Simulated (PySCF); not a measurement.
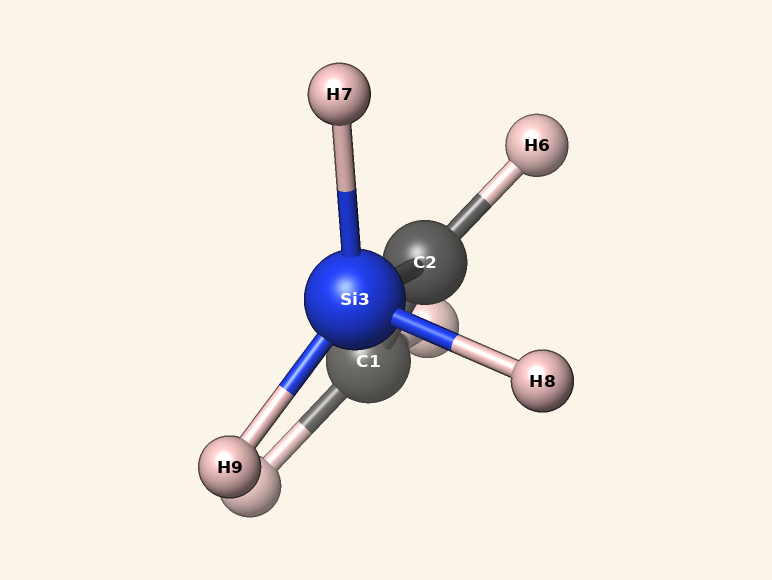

C2 lies behind Si3. The molecule seen a little off the Si3–C2 bond, Si3 in front. Distant atoms are faded towards the background colour. Geometry: a frame of a GFN2-xTB molecular-dynamics simulation, not a minimum.

What is the torsion angle H7–Si3–C2–C1? The sign is positive where the front bond must turn clockwise to cover the back bond.

Answer. −143°, anticlinal.

Time and hardware: the PBE0/pcSseg-1 NMR shielding run behind this (9 atoms in its input) took 6.8 s (wall time) on one thread (processor not recorded).
